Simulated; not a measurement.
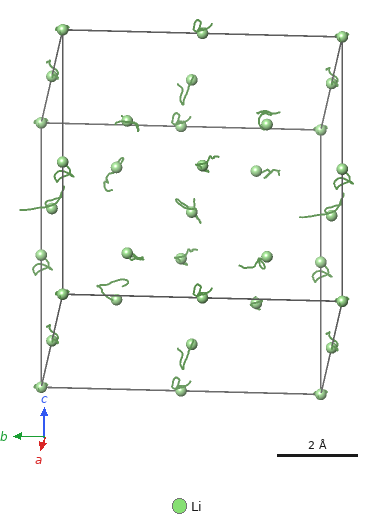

Molecular dynamics of a 16-atom cell of Li, 200 fs long. The cell was cut from the bcc crystal. Lines trace each atom's path, in the colour of its element; spheres stand at the starting positions. Seen from a free direction in the simulation cell.

The calculation used DFT PBE, scalar-relativistic, plane waves, PAW. Run with plane-wave cutoff 420 eV; k-point mesh 3 × 3 × 3; Fermi-Dirac smearing 0.1 eV; volume 1.05 times that of the reference cell; Langevin thermostat (NVT); set temperature 300 K, then to 900 K over 200 steps; time step 1 fs; friction 0.02 per fs.

> What do the traces tell about the motion?

In the second half of the run the atoms are, in the root-mean-square, this far from where they began (common drift taken out): Li 0.47 Å. That is small against the typical shortest distance between atoms in the first frame, about 3.1 Å: the atoms vibrate about their sites and the arrangement holds. Under the programmed temperature the kinetic temperature goes from 207 K (first eighth) to 631 K (last eighth), with a peak of 815 K. The potential energy in the second half lies on average 66.2 meV per atom above the first frame.

Cost: 35 min on 1 thread of Arm Neoverse V1, on a shared host, peak memory 0.68 GiB.
